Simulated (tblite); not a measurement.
**SnPH5S (SMILES [PH2][SnH2][SH]) at GFN2-xTB**

Aim: the vertical singlet–triplet gap of SnPH5S at GFN2-xTB, from 2 runs. 

Program for the calculation: tblite 0.8.0.

22 further runs of the same task are left out: 22 set aside as unsound or not needed.

**1. The structure to begin with**

SnPH5S has 8 atoms, charge 0, and is taken as a singlet. As SMILES, `[PH2][SnH2][SH]`. Geometry: a GFN2-xTB relaxation, a rough one for these elements and not checked as a minimum. This is one conformer, not always the lowest.

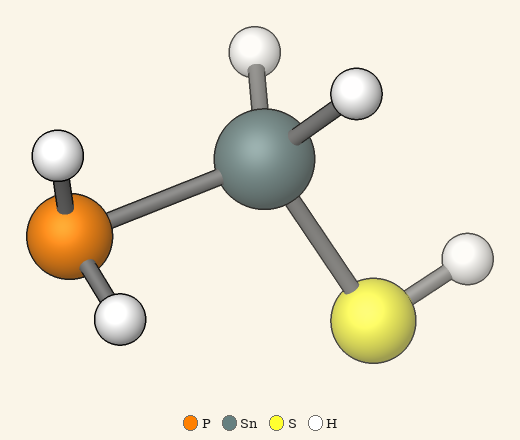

Viewed from a chosen angle; phosphorus orange, tin teal, sulfur yellow, hydrogen white.

**2. Energy and forces at GFN2-xTB**

File script.py:

```python
import json
import numpy as np
from tblite.interface import Calculator

symbols = ["P", "Sn", "S", "H", "H", "H", "H", "H"]
numbers = np.array([15, 50, 16, 1, 1, 1, 1, 1])
positions = np.array([  # bohr
    [-1.995872, 1.495718, -3.107617],
    [0.962740, 0.230150, 0.335559],
    [0.392024, -4.257742, 1.071097],
    [-4.093392, 0.667376, -1.766932],
    [-2.251703, 3.951587, -2.220806],
    [0.776810, 1.686713, 3.267601],
    [4.086004, 0.673291, -0.436716],
    [2.123372, -4.447111, 2.857814],
])

tb = Calculator("GFN2-xTB", numbers, positions, charge=0, uhf=0)
tb.set("verbosity", 0)
tb.set("accuracy", 0.1)
tb.add("spin-polarization", 1.0)
sp = tb.singlepoint()

print(f"Energy: {sp.get('energy'):.8f} Eh")
eps = np.atleast_2d(sp.get("orbital-energies")) * 27.211386
occ = np.atleast_2d(sp.get("orbital-occupations"))
filled = occ.sum(axis=0) if eps.shape[0] == 1 else occ[0]
homo = np.nonzero(filled > 0.5)[0].max()
print(f"HOMO {eps[0, homo]:.4f} eV")
if homo + 1 < eps.shape[1]:
    print(f"LUMO {eps[0, homo + 1]:.4f} eV, gap {eps[0, homo + 1] - eps[0, homo]:.4f} eV")
mu = sp.get("dipole") * 2.541746
print(f"Dipole moment: {np.linalg.norm(mu):.4f} D, components " + " ".join(f"{c:.4f}" for c in mu))
q = sp.get("charges")
g = sp.get("gradient")
print("atom     charge      dE/dx        dE/dy        dE/dz   (Eh/bohr)")
for i, s in enumerate(symbols):
    print(f"{s:<2}{i + 1:<3} {q[i]:9.4f} {g[i, 0]:12.7f} {g[i, 1]:12.7f} {g[i, 2]:12.7f}")
print(f"gradient norm {np.linalg.norm(g):.6f} Eh/bohr")
out = {k: np.asarray(sp.get(k)).tolist() for k in ("energy", "gradient", "charges", "dipole", "orbital-energies", "orbital-occupations")}
out.update(symbols=symbols, positions=(positions * 0.529177210903).tolist())
json.dump(out, open("results.json", "w"))
```

Command:

```
python script.py
```

The log of the run:

```text
Energy: -10.42378323 Eh
HOMO -10.3497 eV
LUMO -7.8341 eV, gap 2.5156 eV
Dipole moment: 2.7675 D, components -0.7772 2.6350 0.3343
atom     charge      dE/dx        dE/dy        dE/dz   (Eh/bohr)
P 1     -0.0511   -0.0000141   -0.0000638    0.0000405
Sn2      0.1759   -0.0001074    0.0003685   -0.0001804
S 3     -0.3633    0.0000367   -0.0002408    0.0000373
H 4      0.0803   -0.0000196   -0.0000013    0.0000503
H 5      0.0533    0.0000668    0.0000166   -0.0000341
H 6     -0.0227    0.0000482   -0.0000599   -0.0000088
H 7     -0.0326    0.0000261    0.0000222    0.0000752
H 8      0.1603   -0.0000369   -0.0000415    0.0000201
gradient norm 0.000521 Eh/bohr
```

It took 0.26 s on 1 thread of Intel Xeon at 2.70GHz, shared host.

**3. The triplet, same level**

File run.py:

```python
import json
import numpy as np
from ase import Atoms
from tblite.ase import TBLite
from ase.units import kJ, mol as mol_
from ase.units import Debye

molecule = Atoms(
    symbols=["P", "Sn", "S", "H", "H", "H", "H", "H"],
    positions=[
        [-1.056170, 0.791500, -1.644480],
        [0.509460, 0.121790, 0.177570],
        [0.207450, -2.253100, 0.566800],
        [-2.166130, 0.353160, -0.935020],
        [-1.191550, 2.091090, -1.175200],
        [0.411070, 0.892570, 1.729140],
        [2.162220, 0.356290, -0.231100],
        [1.123640, -2.353310, 1.512290],
    ],
)
start = molecule.get_positions()

molecule.calc = TBLite(
    method="GFN2-xTB",
    multiplicity=3,
    accuracy=0.1,
    spin_polarization=1.0,
)
print(f"Potential energy: {molecule.get_potential_energy() / (kJ / mol_):.6f} kJ/mol")
print(f"Dipole: {np.linalg.norm(molecule.get_dipole_moment()) / Debye:.4f} D")
for a, q in zip(molecule, molecule.get_charges()):
    print(f"{a.symbol}{a.index + 1} {q:+.4f}")
print("Forces (eV/angstrom):")
for a, F in zip(molecule, molecule.get_forces()):
    print(f"{a.symbol:<2} {F[0]:11.6f} {F[1]:11.6f} {F[2]:11.6f}")
json.dump(dict(energy=molecule.get_potential_energy(), forces=molecule.get_forces().tolist(), dipole=molecule.get_dipole_moment().tolist(), charges=molecule.get_charges().tolist(),
               symbols=molecule.get_chemical_symbols(), start=start.tolist(), final=molecule.positions.tolist()), open("results.json", "w"))
```

Command:

```
python run.py
```

The log of the run:

```text
------------------------------------------------------------
  cycle        total energy    energy error   density error
------------------------------------------------------------
      1     -10.23076636475  -1.0270448E+01   4.2817136E-01
      2     -10.10314069356   1.2762567E-01   3.2890663E-01
      3     -10.24328034501  -1.4013965E-01   2.6915550E-01
      4     -10.29651649889  -5.3236154E-02   1.4316843E-01
      5     -10.31334220482  -1.6825706E-02   6.3734516E-02
      6     -10.31431004864  -9.6784382E-04   5.5504862E-02
      7     -10.31584403944  -1.5339908E-03   3.7600868E-02
      8     -10.31549527939   3.4876005E-04   4.1071503E-02
      9     -10.31693503912  -1.4397597E-03   1.5180500E-02
     10     -10.31701885810  -8.3818986E-05   1.1301828E-02
     11     -10.31710935357  -9.0495467E-05   5.9534819E-03
     12     -10.31711111157  -1.7580018E-06   5.6424501E-03
     13     -10.31713369194  -2.2580372E-05   2.8783600E-03
     14     -10.31714095227  -7.2603274E-06   9.5020109E-04
     15     -10.31714167219  -7.1991429E-07   3.8344385E-04
     16     -10.31714179737  -1.2518237E-07   8.7378601E-05
     17     -10.31714180273  -5.3608975E-09   3.3142339E-05
     18     -10.31714180288  -1.5524648E-10   2.8541913E-05
     19     -10.31714180359  -7.0294526E-10   8.6444056E-06
     20     -10.31714180365  -6.8135719E-11   1.0540946E-06
------------------------------------------------------------

 total:                                   0.011 sec
Potential energy: -27087.652078 kJ/mol
Dipole: 1.5870 D
P1 -0.1446
Sn2 +0.2436
S3 -0.2628
H4 +0.0830
H5 +0.0611
H6 -0.0720
H7 -0.0814
H8 +0.1732
Forces (eV/angstrom):
P    -1.527360    0.909249   -1.781267
Sn    0.050488   -0.124461    0.161296
S    -0.190269   -1.853266    0.238577
H     0.059366   -0.086880   -0.005978
H     0.078694   -0.081069   -0.078585
H     0.163136    0.902535    1.668541
H     1.308495    0.255439   -0.237258
H     0.057450    0.078453    0.034673
```

Wall time 0.23 s (1 thread of Intel Xeon at 2.70GHz, shared host).

**4. Outcome**

At GFN2-xTB:

```
                                        quantity         value
                           singlet: total energy  -10.42378 Eh
                          singlet: dipole moment        2.77 D
                            singlet: HOMO energy     -10.35 eV
                            singlet: LUMO energy      -7.83 eV
                          singlet: HOMO–LUMO gap       2.52 eV
               singlet: largest force on an atom    0.022 eV/Å
                           triplet: total energy  -10.31714 Eh
                          triplet: dipole moment        1.59 D
               triplet: largest force on an atom    2.516 eV/Å
vertical energy of the triplet above the singlet      2.902 eV
```

In words: At this shape the triplet lies 2.90 eV (280 kJ/mol) above the singlet.
